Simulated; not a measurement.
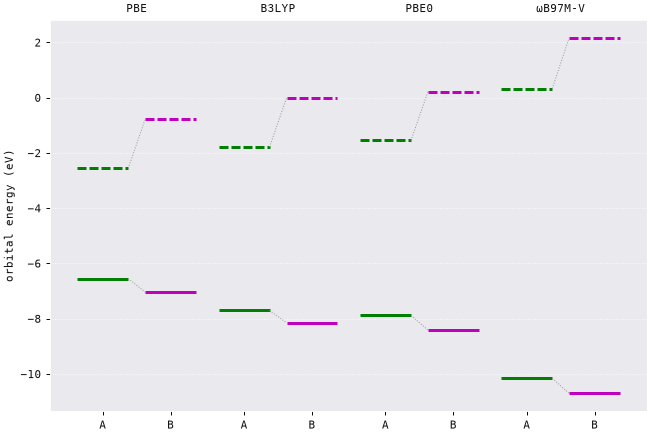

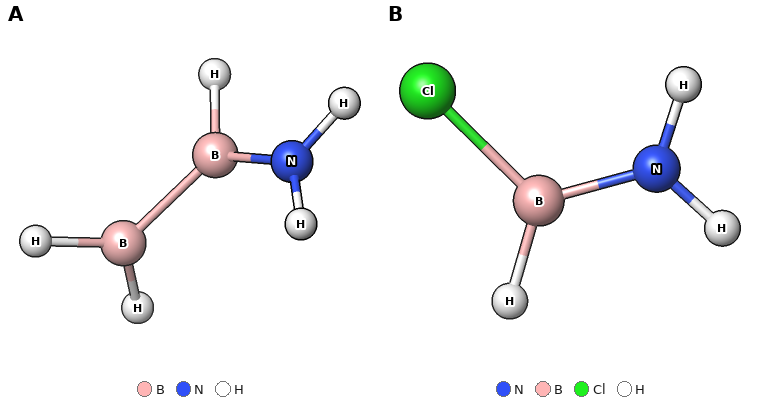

One change: A, B₂NH₅ (SMILES BBN), becomes B, BNH₃Cl (SMILES NBCl). BH₂ on B is replaced by Cl. HOMO (solid) and LUMO (dashed) computed in def2-TZVPP at PBE0-D4/def2-TZVP geometries, both minima by their frequencies, gas phase. Empty levels above zero depend strongly on the basis.

What does the change do to HOMO and LUMO?

Answer. PBE: the HOMO falls by 0.50 eV, the LUMO rises by 1.78 eV, and the separation goes from 3.99 to 6.27 eV. B3LYP: the HOMO falls by 0.45 eV, the LUMO rises by 1.77 eV, and the separation goes from 5.92 to 8.14 eV. PBE0: the HOMO falls by 0.53 eV, the LUMO rises by 1.76 eV, and the separation goes from 6.33 to 8.62 eV. ωB97M-V: the HOMO falls by 0.55 eV, the LUMO rises by 1.84 eV, and the separation goes from 10.49 to 12.88 eV.

Do the functionals agree on the effect?

Answer. They agree on the direction for both levels; the HOMO shift lies between −0.55 and −0.45 eV and the LUMO shift between 1.76 and 1.84 eV, while the separations themselves differ by up to 6.6 eV between functionals.
